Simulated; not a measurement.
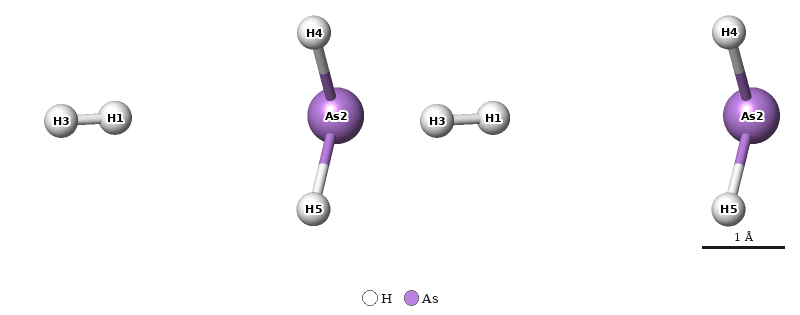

Two geometries of AsH4 (multiplicity 2), drawn at one scale. One is the start of a relaxation, the other its converged end. The picture is a ball-and-stick view, seen face on.

Method: UKS B3LYP-D4/def2-SVP. Set-up: collinear spin; force threshold 0.03 eV/Å; at most 50 steps.

Which one is relaxed?

Answer. The right one is the relaxed one. The run prepares an end point of a later path (reaction) calculation, from a guessed geometry. The atom that moves furthest after the best rigid fit is H3 (0.30 Å). Largest moves by element: H 0.30 Å, As 0.20 Å. Some distances before and after: H1–H3 0.703 → 0.762 Å. After 3 geometry steps the energy has fallen by 2.05 kcal/mol. Largest force component: 2.4 eV/Å at the start, 0.0056 eV/Å at the end.

Limits of the set-up: the start holds two separate molecules, 2.7 Å apart at their closest, whose relative position is a soft coordinate.

Run time: the B3LYP-D4/def2-SVP relaxation behind this (5 atoms in its input) needed 12 s of wall time on one thread of Arm Neoverse N1, with a peak memory of 0.12 GiB. The host was shared with other jobs. The program was a development build.
